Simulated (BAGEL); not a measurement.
# C3H4ClO− (SMILES C/C(Cl)=C\[O-]) at HF/3-21G (density fitting with qzvpp-jkfit)

What is the vertical singlet–triplet gap of C3H4ClO− at HF/3-21G (density fitting with qzvpp-jkfit)? 

The calculation is run with BAGEL 1.2.2.

1 further run of the same task is left out (set aside as unsound or not needed).

### Step 1. The molecule

The species is C3H4ClO− (9 atoms), meant as a singlet with charge -1. As SMILES, `C/C(Cl)=C\[O-]`. The shape is that of a GFN2-xTB optimisation.

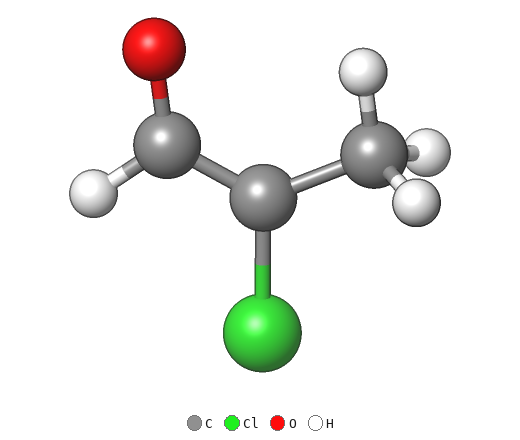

Viewed from a chosen angle; carbon grey, chlorine green, oxygen red, hydrogen white.

### Step 2. A single-point energy at HF/3-21G (density fitting with qzvpp-jkfit)

File input.json:

```json
{ "bagel": [

{
  "title": "molecule",
  "basis": "3-21g",
  "df_basis": "qzvpp-jkfit",
  "angstrom": "true",
  "geometry": [
    { "atom": "C", "xyz": [      -0.107240,      -0.900900,      -0.745160 ] },
    { "atom": "C", "xyz": [      -0.011660,      -0.027970,       0.459790 ] },
    { "atom": "Cl", "xyz": [      -0.146170,      -0.899530,       1.994600 ] },
    { "atom": "C", "xyz": [       0.165430,       1.316690,       0.485280 ] },
    { "atom": "O", "xyz": [       0.279180,       2.076800,      -0.511670 ] },
    { "atom": "H", "xyz": [       0.686660,      -1.657730,      -0.778410 ] },
    { "atom": "H", "xyz": [      -0.007120,      -0.246490,      -1.609440 ] },
    { "atom": "H", "xyz": [      -1.068550,      -1.426820,      -0.806850 ] },
    { "atom": "H", "xyz": [       0.209470,       1.765950,       1.511870 ] }
  ]
},

{ "title": "hf", "charge": -1 },

{ "title": "print", "file": "orbitals.molden", "orbitals": "true" }

]}
```

Started as:

```bash
BAGEL_NUM_THREADS=1 BAGEL input.json > input.out
```

Standard output:

```text
* using 1 threads per process

  ===============================================================
  ===============================================================

  *** Geometry ***

  { "atom" : "C", "xyz" : [     -0.202654,     -1.702454,     -1.408148 ] },
  { "atom" : "C", "xyz" : [     -0.022034,     -0.052856,      0.868877 ] },
  { "atom" : "Cl", "xyz" : [     -0.276221,     -1.699865,      3.769248 ] },
  { "atom" : "C", "xyz" : [      0.312617,      2.488183,      0.917046 ] },
  { "atom" : "O", "xyz" : [      0.527574,      3.924583,     -0.966916 ] },
  { "atom" : "H", "xyz" : [      1.297599,     -3.132656,     -1.470982 ] },
  { "atom" : "H", "xyz" : [     -0.013455,     -0.465799,     -3.041401 ] },
  { "atom" : "H", "xyz" : [     -2.019267,     -2.696299,     -1.524726 ] },
  { "atom" : "H", "xyz" : [      0.395841,      3.337162,      2.857020 ] },

  Number of auxiliary basis functions:      502

  Since a DF basis is specified, we compute 2- and 3-index integrals:
    o Being stored without compression. Storage requirement is 0.013 GB

  Number of basis functions:       57
  Number of electrons      :       47

    * METHOD: MOLECULE                             0.20

  *** RHF ***

  === Nuclear Repulsion ===
   202.9172546683

      * DIIS with orbital gradients will be used.

  === RHF iteration (3-21g) ===
      0       -646.80598496          0.02315293           0.05
      1       -646.90827374          0.01696545           0.05
      2       -646.98128009          0.00240906           0.05
      3       -646.98418471          0.00085443           0.05
      4       -646.98461704          0.00026360           0.05
      5       -646.98471218          0.00012809           0.05
      6       -646.98472580          0.00004663           0.05
      7       -646.98472792          0.00001605           0.05
      8       -646.98472811          0.00000495           0.05
      9       -646.98472812          0.00000297           0.06
     10       -646.98472812          0.00000063           0.05
     11       -646.98472812          0.00000023           0.05
     12       -646.98472812          0.00000006           0.05
     13       -646.98472812          0.00000004           0.05
     14       -646.98472812          0.00000001           0.05
     15       -646.98472812          0.00000001           0.05
    * SCF iteration converged.

    * Permanent dipole moment:
           (    0.169307,     1.259463,    -0.443074) a.u.

    * METHOD: HF                                   0.98

    * METHOD: PRINT                                0.01

  ===============================================================
```

Wall time 1.4 s (1 thread of Arm Neoverse V2, shared host); peak memory 0.091 GiB.

### Step 3. The triplet, same level

File input.json:

```json
{ "bagel": [

{
  "title": "molecule",
  "basis": "3-21g",
  "df_basis": "qzvpp-jkfit",
  "angstrom": true,
  "geometry": [
    { "atom": "C", "xyz": [   -0.107240,   -0.900900,   -0.745160 ] },
    { "atom": "C", "xyz": [   -0.011660,   -0.027970,    0.459790 ] },
    { "atom": "Cl", "xyz": [   -0.146170,   -0.899530,    1.994600 ] },
    { "atom": "C", "xyz": [    0.165430,    1.316690,    0.485280 ] },
    { "atom": "O", "xyz": [    0.279180,    2.076800,   -0.511670 ] },
    { "atom": "H", "xyz": [    0.686660,   -1.657730,   -0.778410 ] },
    { "atom": "H", "xyz": [   -0.007120,   -0.246490,   -1.609440 ] },
    { "atom": "H", "xyz": [   -1.068550,   -1.426820,   -0.806850 ] },
    { "atom": "H", "xyz": [    0.209470,    1.765950,    1.511870 ] }
  ]
},
{
  "title": "uhf",
  "charge": -1,
  "nopen": 2
},
{
  "title": "print",
  "file": "orbitals.molden",
  "orbitals": true
}

]}
```

Started as:

```bash
BAGEL_NUM_THREADS=1 BAGEL input.json > input.out
```

Standard output:

```text
* using 1 threads per process

  ===============================================================
  ===============================================================

  *** Geometry ***

  { "atom" : "C", "xyz" : [     -0.202654,     -1.702454,     -1.408148 ] },
  { "atom" : "C", "xyz" : [     -0.022034,     -0.052856,      0.868877 ] },
  { "atom" : "Cl", "xyz" : [     -0.276221,     -1.699865,      3.769248 ] },
  { "atom" : "C", "xyz" : [      0.312617,      2.488183,      0.917046 ] },
  { "atom" : "O", "xyz" : [      0.527574,      3.924583,     -0.966916 ] },
  { "atom" : "H", "xyz" : [      1.297599,     -3.132656,     -1.470982 ] },
  { "atom" : "H", "xyz" : [     -0.013455,     -0.465799,     -3.041401 ] },
  { "atom" : "H", "xyz" : [     -2.019267,     -2.696299,     -1.524726 ] },
  { "atom" : "H", "xyz" : [      0.395841,      3.337162,      2.857020 ] },

  Number of auxiliary basis functions:      502

  Since a DF basis is specified, we compute 2- and 3-index integrals:
    o Being stored without compression. Storage requirement is 0.013 GB

  Number of basis functions:       57
  Number of electrons      :       47

    * METHOD: MOLECULE                             0.20

  *** Open-shell HF ***

  === Nuclear Repulsion ===
   202.9172546683

      * DIIS with orbital gradients will be used.

  === UHF iteration (3-21g) ===
      0       -646.65984024          0.04371113           0.11
      1       -646.77715167          0.03056774           0.11
      2       -646.80971431          0.02282943           0.11
      3       -646.84360476          0.00209738           0.11
      4       -646.84746220          0.00144505           0.11
      5       -646.84989299          0.00120296           0.11
      6       -646.85328357          0.00061958           0.11
      7       -646.85383902          0.00025518           0.11
      8       -646.85391110          0.00012426           0.11
      9       -646.85392533          0.00005581           0.11
     10       -646.85392846          0.00002960           0.11
     11       -646.85392933          0.00001405           0.11
     12       -646.85392953          0.00000841           0.11
     13       -646.85392967          0.00000368           0.11
     14       -646.85392969          0.00000178           0.11
     15       -646.85392970          0.00000104           0.11
     16       -646.85392970          0.00000081           0.11
     17       -646.85392970          0.00000064           0.11
     18       -646.85392970          0.00000039           0.11
     19       -646.85392970          0.00000020           0.11
     20       -646.85392970          0.00000013           0.11
     21       -646.85392970          0.00000009           0.11
     22       -646.85392970          0.00000006           0.11
     23       -646.85392970          0.00000004           0.11
     24       -646.85392970          0.00000003           0.11
     25       -646.85392970          0.00000002           0.11
     26       -646.85392970          0.00000001           0.11
     27       -646.85392970          0.00000001           0.10
     28       -646.85392970          0.00000001           0.11
    * SCF iteration converged.

    * S^2 (UHF) is 2.1600

    * Permanent dipole moment:
           (   -0.038377,    -0.173126,     1.057196) a.u.

    * METHOD: UHF                                  3.26

    * METHOD: PRINT                                0.01

  ===============================================================
```

It took 3.9 s on 1 thread of Arm Neoverse V2, shared host; peak memory 0.09 GiB.

### Step 4. Outcome

At HF/3-21G (density fitting with qzvpp-jkfit):

| quantity | value |
| --- | --- |
| singlet: total energy | -646.98473 Eh |
| singlet: HOMO energy | -1.84 eV |
| singlet: LUMO energy | 11.54 eV |
| singlet: HOMO–LUMO gap (to an unbound level, set by the basis) | 13.38 eV |
| triplet: total energy | -646.85393 Eh |
| triplet: ⟨S²⟩ | 2.160 |
| vertical energy of the triplet above the singlet | 3.559 eV |

In words: At this shape the triplet lies 3.56 eV (343 kJ/mol) above the singlet. For an anion a state so high probably lies above electron detachment. ⟨S²⟩ (triplet) is 2.16 where a pure triplet has 2.00: the reference is spin-contaminated.
